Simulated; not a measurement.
**SiI3: a trial structure relaxed**

Where does SiI3 go from the start given, ReO3 type (Pm-3m, No. 221)?

Computed with an electronic-structure code (DFT PBE, scalar-relativistic, plane waves, PAW, unless a step's input says otherwise).

**1. The system as given**

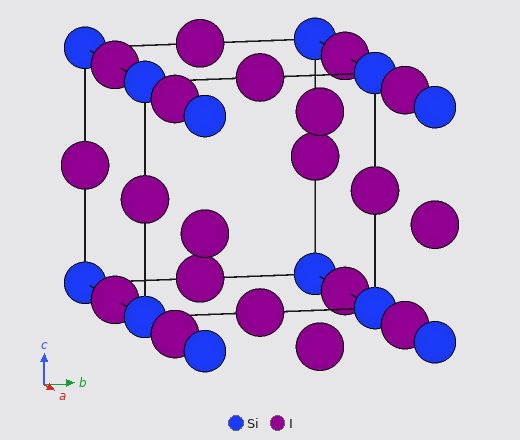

Start, viewed slightly off an axis; silicon blue, iodine purple. 2×1×1 cells are drawn. Atoms on the faces are drawn again on the opposite ones.

As a file:

```cif
data_structure
_symmetry_space_group_name_H-M 'Pm-3m'
_symmetry_Int_Tables_number 221
_cell_length_a 5.6885
_cell_length_b 5.6885
_cell_length_c 5.6885
_cell_angle_alpha 90.000
_cell_angle_beta 90.000
_cell_angle_gamma 90.000
_cell_volume 184.08
loop_
_atom_site_label
_atom_site_type_symbol
_atom_site_symmetry_multiplicity
_atom_site_Wyckoff_symbol
_atom_site_fract_x
_atom_site_fract_y
_atom_site_fract_z
_atom_site_occupancy
Si1 Si 1 a 0.00000 0.00000 0.00000 1
I1 I 3 d 0.50000 0.00000 0.00000 1
```

**2. Probe: one point at the start**

Input file input.yaml:

```yaml
crystal:
  lattice:
    - [5.6885131741, 0.0, 0.0]
    - [0.0, 5.6885131741, 0.0]
    - [0.0, 0.0, 5.6885131741]
  atoms:
    - { symbol: Si, position: [0.0, 0.0, 0.0] }
    - { symbol: I, position: [0.5, 0.0, 0.0] }
    - { symbol: I, position: [0.0, 0.5, 0.0] }
    - { symbol: I, position: [0.0, 0.0, 0.5] }
basis:
  ecutwfc: 420
kpoints:
  mp_grid: { grid: [4, 4, 4] }
hamiltonian:
  xc: pbe
scf:
  occupations: { method: gaussian, width: 0.1 }
  lower_state_search: "off"
output:
  forces: true
  stress: true
  eigenvalues: true
```

Started as:

```console
$ dft run input.yaml --threads 1 --pin off --max-ram 2560MiB --backend cpu --events-out ev --progress --plain --runs-dir out
```

What it wrote (excerpt; [...] marks lines left out):

```text
[...]
SCF converged after 7 iterations
Free energy (F): -23174.293212 eV
[...]
E sigma→0 (E₀):  -23174.281465 eV
Entropy (-TS):   -0.023494 eV (-5.874 meV/atom)
Fermi energy:    2.633117 eV
[...]
--- Forces (eV/Å), atoms counted from 1 ---
  atom   1  Si    -0.00000000     0.00000000     0.00000000
  atom   2  I     -0.00000000    -0.00000000     0.00000000
  atom   3  I      0.00000000     0.00000000    -0.00000000
  atom   4  I      0.00000000     0.00000000     0.00000000
[...]
--- Stress (GPa, compression-positive) ---
       -0.856829      -0.000000       0.000000
        0.000000      -0.856829      -0.000000
        0.000000      -0.000000      -0.856829
  P = ⅓ Tr σ = -0.8568 GPa (-8.568 kbar)
--- Band table (eV; the first three rows and the last of 10) ---
[...]
```

Wall time 6.7 s (1 thread of Arm Neoverse N1, shared host); peak memory 0.38 GiB.

Read-out: pressure -0.9 GPa, largest force 0.00 eV/Å, gap on this mesh none (metal). By this gap the next run takes a mesh of 8×8×8.

**3. The relaxation**

input.yaml, as its differences from that of step 2:

```diff
@@ -13,3 +13,3 @@
 kpoints:
-  mp_grid: { grid: [4, 4, 4] }
+  mp_grid: { grid: [8, 8, 8] }
 hamiltonian:
@@ -18,3 +18,2 @@
   occupations: { method: gaussian, width: 0.1 }
-  lower_state_search: "off"
 output:
@@ -23 +22,10 @@
   eigenvalues: true
+  write_density: true
+  write_potential: true
+  elf: true
+  volumetric_format: npy
+relax:
+  adjacent_minimum: "off"
+  f_tol: 0.01
+  max_steps: 80
+  cell: { stress_tol: 0.05 }
```

Started as:

```console
$ dft run input.yaml --threads 1 --pin off --max-ram 2560MiB --backend cpu --events-out ev --progress --plain --runs-dir out
```

What it wrote (excerpt; [...] marks lines left out):

```text
Warning: RAYON_NUM_THREADS=1 ignored (pool sized by the plan → 1); use --threads N
[...]
Pseudopotentials: kind: paw
Pseudopotential: Si, paw, valence charge 4, recommended cutoff 420 eV (normal), Si.paw
Pseudopotential: I, paw, valence charge 17, recommended cutoff 420 eV (normal), I.paw
Functional definition: PBE
[...]
Crystal: 4 atoms, lattice volume = 184.076 Å³
Basis set: ecut = 420 eV, 3695 PW (Γ), exchange–correlation on 80×80×80 points (8 copies of the dense FFT grid, shifted against one another)
Bands: 33, of which v1, the nominal top of the filled ones, is band 28 counted from 1 (27 counted from 0)
Symmetry: 48 space group operations
Space group: Pm-3m (ITA 221), of the structure as read, at distance tolerance 5.7e-5 Å
k-points: 35 of 512
[...]
SCF iter   1: F=—  HF=-23174.288827 eV  |F-HF|=—  |Δ(HF+E_count)|=         —  Δρ=1.16e-3  dr2=3.27e-3  ethr=1.77e-3  ⟨swp⟩=8.4  Hψ=5621  notcnv=0
[...]
WARN: The input density's exchange-correlation potential varies sharply where the density is thin. Do not read a vacuum level from v_tot or v_xc, or from such a field of the output density. On a cell that repeats whose density bears no net charge and no dipole along the vacuum's axis use [...]
  atom   3  I      0.00000000     0.00000000    -0.00000000
  atom   4  I     -0.00000000     0.00000000     0.00000000
[...]
--- Stress (GPa, compression-positive) ---
        0.024404      -0.000000      -0.000000
       -0.000000       0.024404       0.000000
       -0.000000       0.000000       0.024404
  P = ⅓ Tr σ = 0.0244 GPa (0.244 kbar)
--- Band table (eV; the first three rows and the last of 35) ---
[...]
--- Relaxed structure (3 steps of the walk, 3 accepted, 1 SCFs on fresh bases) ---
  F+E_penalty+E_count = -23174.31034750 eV   max|allowed force component| = 3.379e-29 eV/Å   (the final SCF, on the basis selected at the relaxed cell)
  cell:  # Å, volume = 176.1044 Å³
    - [5.6051868858586245, -1.6049416203226965e-35, 0.0]
    - [-1.6049416203226965e-35, 5.6051868858586245, -2.5679065925163143e-34]
    - [0.0, -2.5679065925163143e-34, 5.6051868858586245]
  atoms:
    - { symbol: Si, position: [-3.5972502889220746e-34, -1.128549110252607e-35, -3.244578691973678e-35] }
    - { symbol: I, position: [0.5000000000000001, -8.464118326892497e-35, -1.5517550265927158e-35] }
    - { symbol: I, position: [3.230471828100037e-34, 0.5000000000000001, -9.874804714787292e-36] }
    - { symbol: I, position: [1.481220707208086e-34, -5.6427455512527714e-36, 0.5000000000000001] }
```

It took 1.8 min on 1 thread of Arm Neoverse N1, shared host; peak memory 0.49 GiB.

Step by step:

| step | energy from step 1 (eV/cell) | largest force component (eV/Å) | pressure (GPa) | volume (Å³) |
| --- | --- | --- | --- | --- |
| 1 | 0.0000 | 0.0000 | -0.82 | 184.08 |
| 2 | -0.0197 | 0.0000 | -0.24 | 178.37 |
| 3 | -0.0214 | 0.0000 | 0.02 | 176.10 |
| 4 | -0.0207 | 0.0000 | 0.02 | 176.10 |

Step 1 is the start. Step 4 repeats the geometry before it on a plane-wave basis chosen anew for that cell, so its energy need not be comparable with the rows above.

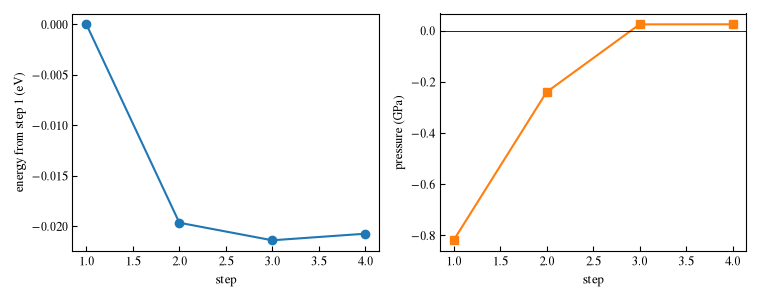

Energy and pressure along the relaxation.

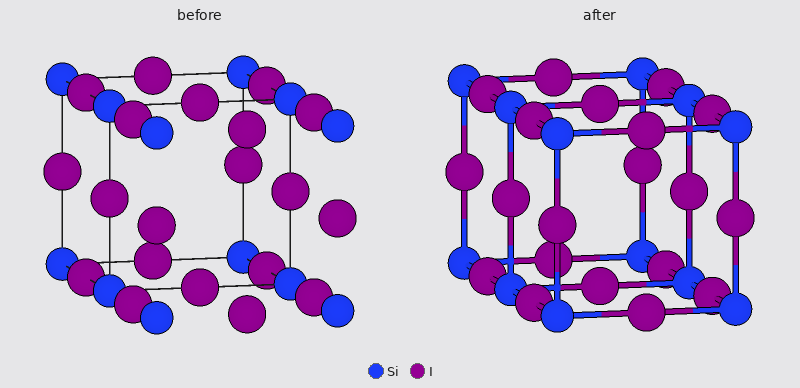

The structure before (left) and after (right) the relaxation, drawn at the same scale.

|  | before | after | change |
| --- | --- | --- | --- |
| a (Å) | 5.689 | 5.605 | -1.5 % |
| b (Å) | 5.689 | 5.605 | -1.5 % |
| c (Å) | 5.689 | 5.605 | -1.5 % |
| volume (Å³/atom) | 46.02 | 44.03 | -4.3 % |
| shortest distance (Å) | 2.844 | 2.803 | -1.5 % |
| space group (0.01 Å) | Pm-3m | Pm-3m | same |

Forces and stress were held to the start's 48 operations: a distortion of lower symmetry was not tested.

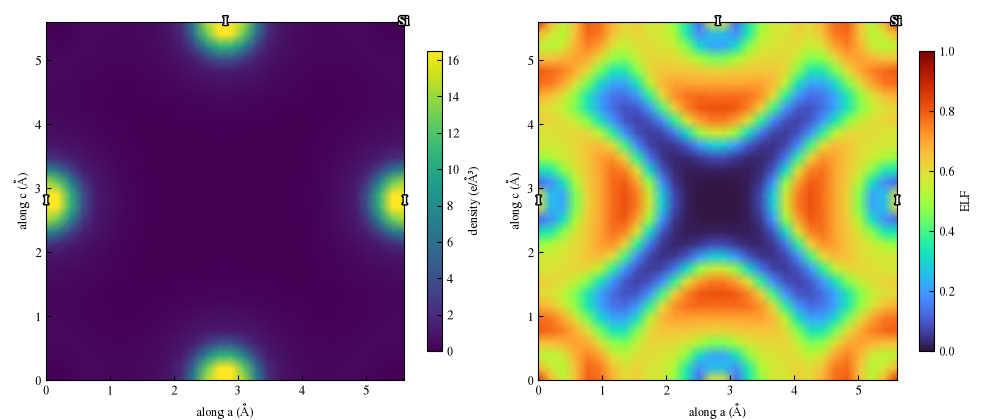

Density (left) and ELF (right) in a lattice plane of the grid's cell (edges 5.61 and 5.61 Å, at 1.000 of the third edge), which holds Si and I. Only atoms in the plane are labelled; the density scale stops at 16.50 e/Å³. Both are smooth fields of the valence electrons: close to the nuclei they are not physical.

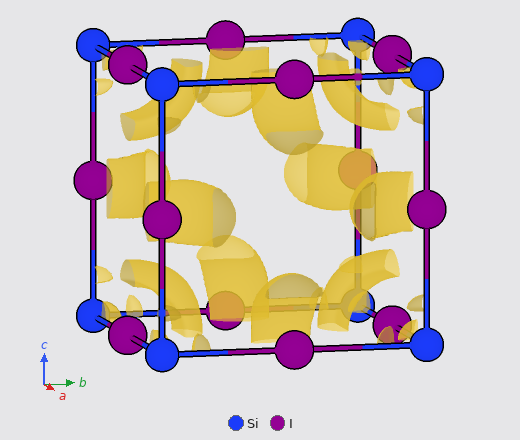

Surface of ELF = 0.74, drawn in one cell.

Outside the cores ELF peaks at 0.82 beside I, off the lines to its neighbours, 1.4 Å from I; 0.80 in the shell around Si, 0.8 Å from Si; 0.63 on the I–Si line, 1.3 Å from I.

**4. Reference for the rattle test**

Input file input.yaml:

```yaml
crystal:
  lattice:
    - [5.6051868859, 0.0, 0.0]
    - [0.0, 5.6051868859, 0.0]
    - [0.0, 0.0, 11.2103737717]
  atoms:
    - { symbol: Si, position: [1.0, 1.0, 0.5] }
    - { symbol: Si, position: [0.0, 0.0, 0.0] }
    - { symbol: I, position: [0.5, 1.0, 0.5] }
    - { symbol: I, position: [0.5, 1.0, 1.0] }
    - { symbol: I, position: [0.0, 0.5, 0.5] }
    - { symbol: I, position: [0.0, 0.5, 1.0] }
    - { symbol: I, position: [0.0, 0.0, 0.25] }
    - { symbol: I, position: [0.0, 1.0, 0.75] }
basis:
  ecutwfc: 420
kpoints:
  mp_grid: { grid: [4, 4, 2] }
hamiltonian:
  xc: pbe
scf:
  occupations: { method: gaussian, width: 0.1 }
output:
  forces: true
  stress: true
  eigenvalues: true
```

Started as:

```console
$ dft run input.yaml --threads 1 --pin off --max-ram 2560MiB --backend cpu --events-out ev --progress --plain --runs-dir out
```

What it wrote (excerpt; [...] marks lines left out):

```text
Warning: RAYON_NUM_THREADS=1 ignored (pool sized by the plan → 1); use --threads N
[...]
Pseudopotentials: kind: paw
Pseudopotential: Si, paw, valence charge 4, recommended cutoff 420 eV (normal), Si.paw
Pseudopotential: I, paw, valence charge 17, recommended cutoff 420 eV (normal), I.paw
Functional definition: PBE
[...]
Crystal: 8 atoms, lattice volume = 352.209 Å³
Basis set: ecut = 420 eV, 6857 PW (Γ), exchange–correlation on 80×80×150 points (8 copies of the dense FFT grid, shifted against one another)
Bands: 66, of which v1, the nominal top of the filled ones, is band 55 counted from 1 (54 counted from 0)
Symmetry: 32 space group operations
Space group: Pm-3m (ITA 221), of the structure as read, at distance tolerance 7.1e-5 Å
k-points: 12 of 32
[...]
SCF iter   1: F=—  HF=-46348.636662 eV  |F-HF|=—  |Δ(HF+E_count)|=         —  Δρ=1.90e-3  dr2=4.75e-2  ethr=1.77e-3  ⟨swp⟩=10.2  Hψ=3601  notcnv=0  defer=16
[...]
SCF converged after 7 iterations
Free energy (F): -46348.629843 eV
[...]
E sigma→0 (E₀):  -46348.603554 eV
Entropy (-TS):   -0.052578 eV (-6.572 meV/atom)
Fermi energy:    3.144811 eV
[...]
--- Forces (eV/Å), atoms counted from 1 ---
  atom   1  Si     0.00000000     0.00000000     0.00000000
  atom   2  Si     0.00000000     0.00000000     0.00000000
  atom   3  I      0.00000000    -0.00000000     0.00000000
  atom   4  I      0.00000000    -0.00000000     0.00000000
  atom   5  I      0.00000000    -0.00000000     0.00000000
  atom   6  I      0.00000000    -0.00000000     0.00000000
  atom   7  I      0.00000000     0.00000000     0.00000000
  atom   8  I      0.00000000     0.00000000     0.00000000
[...]
--- Stress (GPa, compression-positive) ---
        0.022043       0.000000      -0.000000
        0.000000       0.022043      -0.000000
       -0.000000      -0.000000       0.022219
  P = ⅓ Tr σ = 0.0221 GPa (0.221 kbar)
--- Band table (eV; the first three rows and the last of 12) ---
[...]
```

Run time: 24 s. Hardware: 1 thread of Arm Neoverse N1, shared host; peak memory 0.59 GiB.

The cell is 2 times the relaxed one, so that distortions of longer period can show.

(Continued in part 2 of 2.)
